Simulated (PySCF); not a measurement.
**C₄H₁₁N₃OSi (SMILES NC(=O)[C@H]1CC[Si]1(N)N): density, localisation and related maps**

```xyz
20

N     2.4621    0.4585    1.1566
C     1.8177   -0.2239    0.1687
O     2.1388   -1.3603   -0.1247
C     0.6941    0.5184   -0.4610
C     0.2502   -0.0312   -1.8273
C    -1.2276   -0.3860   -1.5524
Si   -0.9921    0.0046    0.3090
N    -1.8613    1.2718    1.0920
N    -0.7850   -1.2173    1.5015
H     3.1171   -0.0467    1.7303
H     2.0728    1.3067    1.5265
H     0.9004    1.5861   -0.4664
H     0.3740    0.6919   -2.6321
H     0.8334   -0.9207   -2.0622
H    -1.9123    0.2690   -2.0897
H    -1.4785   -1.4068   -1.8324
H    -2.5352    1.0189    1.7933
H    -2.2047    2.0378    0.5376
H    -0.0781   -1.9098    1.3087
H    -1.5909   -1.6503    1.9211
```

Geometry: GFN2-xTB.

Level of theory: PySCF 2.14.0, PBE0/pcSseg-1, SCF density, gas phase, non-relativistic.

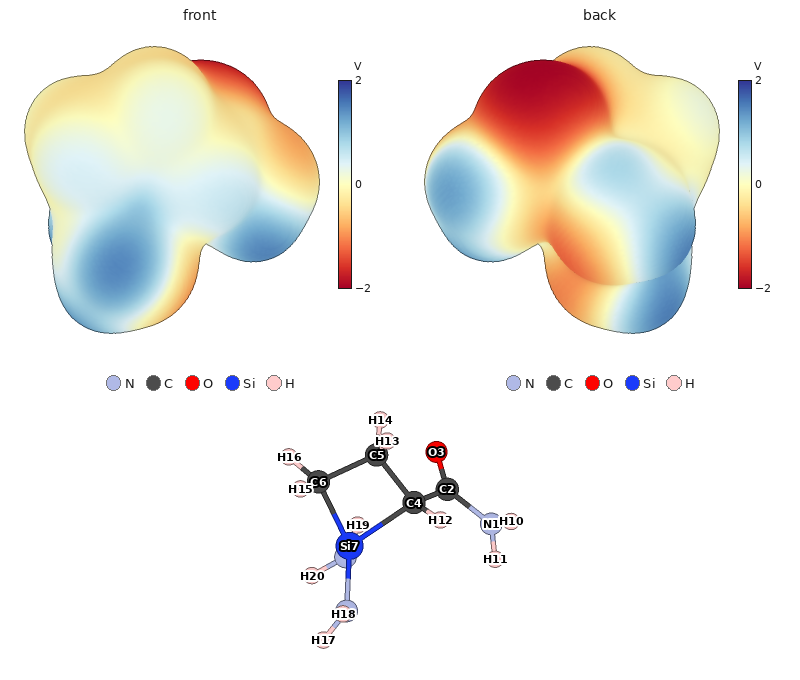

Figure 1. The molecular electrostatic potential painted on the density surface at 0.001 e/bohr³, seen from the front and from behind; the colour scale runs from red (negative) to blue (positive). The bare structure is drawn below in the same view.

Which sites attract a positive test charge, and which a negative one?

A positive charge is drawn to the negative regions and a negative charge to the positive ones. The most negative region (about −2.0 V) lies over O3, the most positive (about +1.5 V) over H11, H17, H18 and H20. O3 is a likely acceptor of a hydrogen bond.

How polar is the molecule by this calculation?

Its dipole moment is 4.15 D.

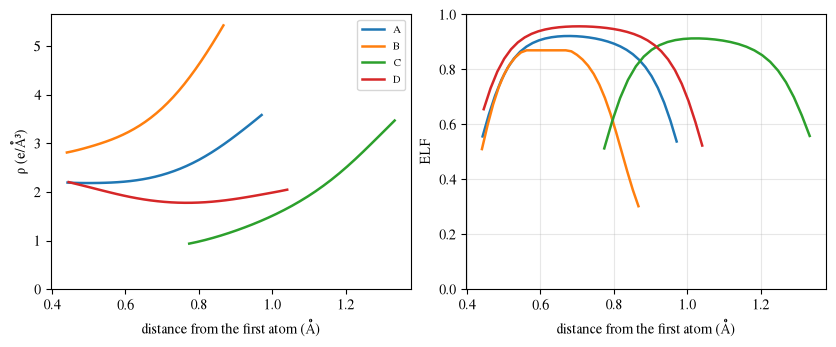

Figure 2. Electron density and ELF along straight lines between neighbouring atoms. The curves leave out the atomic cores.

Which curve belongs to which contact (C–C, C–N, C–O and Si–N)? The first atom named is at distance zero.

Curve A: C–N (1.36 Å): the density is about 2.3 e/Å³ at the midpoint; the ELF peaks at about 0.90 between the atoms, as expected for localised, covalent bonding. Curve B: C–O (1.22 Å): ρ is about 3.2 e/Å³ halfway; the ELF peaks at about 0.85 between the atoms; a multiple bond. Curve C: Si–N (1.72 Å): ρ is about 1.1 e/Å³ halfway; the ELF peaks at about 0.90 between the atoms, as expected for a shared but strongly polarised pair. Curve D: C–C (1.49 Å): ρ at the midpoint is about 1.8 e/Å³; the ELF peaks at about 0.95 between the atoms; a shared electron pair.

Time and hardware: the PBE0/pcSseg-1 NMR shielding run behind this (20 atoms in its input) needed 92 s of wall time on one thread of Arm Neoverse N1, with a peak memory of 1 GiB. The host was shared, so the time is rough.
